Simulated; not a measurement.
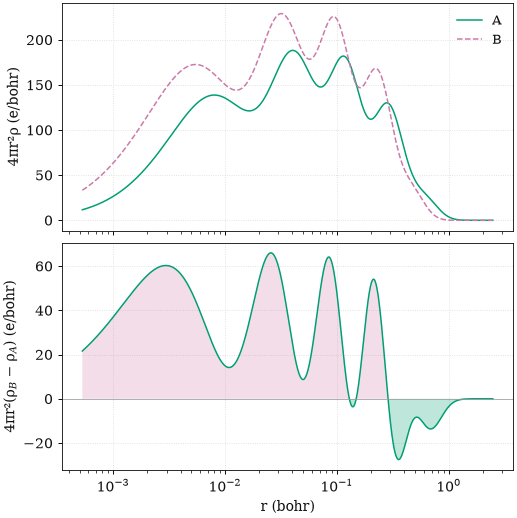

Two nuclei with the same 69 electrons, [Xe] 4f14 5d1 (high spin), were computed: Am²⁶⁺; Ds⁴¹⁺. The calculation used the in-house radial solver at this level: scalar-relativistic Kohn-Sham, PBEsol, spin-polarised, spherical densities, point nucleus.

The plot shows both radial densities and the radial density of run B less that of run A; on the logarithmic r axis, areas aren't charges.

Which run is A and which is B? Where does the charge move?

A is Am²⁶⁺; B is Ds⁴¹⁺. B holds 9.1 electrons more than A where the difference is positive (most at r = 0.026 bohr) and 9.1 electrons fewer where it is negative (most at r = 0.36 bohr), with no net change. The larger nuclear charge draws every shell in.

Run times: two timed runs behind this took 0.31 s of wall time each, on one thread (processor not recorded).
